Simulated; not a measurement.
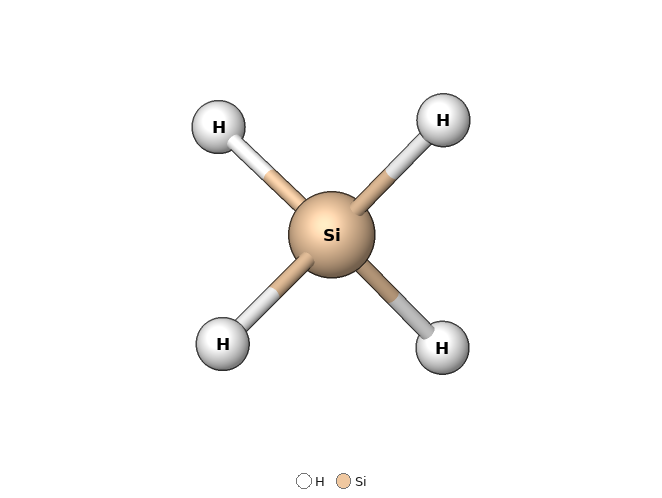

Sticks follow a distance rule. Harmonic vibrations computed with RKS PBE0-D4/def2-TZVP at a stationary point of the same level.

Is this a minimum or a saddle point?

A minimum: no imaginary frequency, and the lowest mode lies at 907 cm⁻¹.

How many vibrational modes are there, and where do they lie?

9 modes: 907, 907, 907, 969, 969, 2235, 2245, 2245, 2245 cm⁻¹.

The PBE0-D4/def2-TZVP vibrational analysis behind this (5 atoms in its input) took 3.9 s of wall time on 8 threads of Arm Neoverse V1. The host was shared with other jobs. The program was a development build.
